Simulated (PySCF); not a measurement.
```xyz
9

C    -1.2924   -0.3161    1.3041
C    -0.2846    0.0029    0.3329
C     0.5639    0.2781   -0.4787
C     1.5564    0.5734   -1.4375
O     2.0317    1.6157   -1.7424
Cl    2.0878   -0.9366   -2.2368
H    -1.6969    0.5955    1.7423
H    -2.0964   -0.8758    0.8271
H    -0.8561   -0.9311    2.0910
```

Geometry: GFN2-xTB.

Method: PBE0/pcSseg-1, SCF density, gas phase, non-relativistic (PySCF 2.14.0).

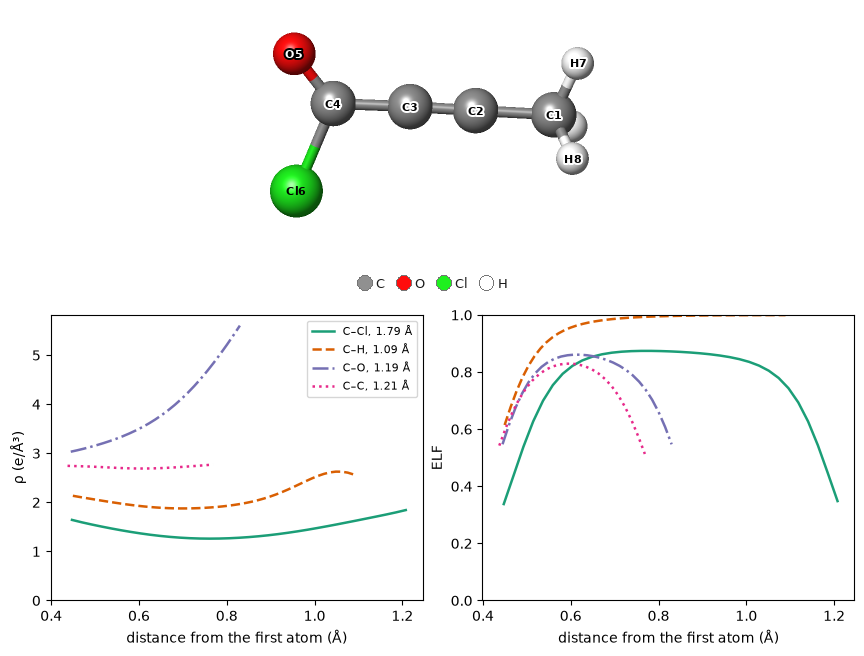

C4H3ClO. Total electron density and ELF along straight lines between neighbouring atoms. The curves leave out the atomic cores. The structure is drawn too.

### What can be read from the curves?

C–Cl (1.79 Å): ρ at the midpoint is about 1.3 e/Å³; the ELF peaks at about 0.85 between the atoms; localised, covalent bonding.
C–H (1.09 Å): the density is about 2 e/Å³ at the midpoint; the ELF climbs to about 1 towards the hydrogen, as it does in any bond to H (an ordinary covalent bond to hydrogen).
C–O (1.19 Å): ρ is about 3.5 e/Å³ halfway; the ELF peaks at about 0.85 between the atoms: a multiple bond.
C–C (1.21 Å): the density is about 2.7 e/Å³ at the midpoint; the ELF peaks at about 0.85 between the atoms; a multiple bond.

Timing: the PBE0/pcSseg-1 NMR shielding run behind this (9 atoms in its input) needed 12 s of wall time on one thread of Arm Neoverse V1, with a peak memory of 0.57 GiB. The host was shared with other jobs.
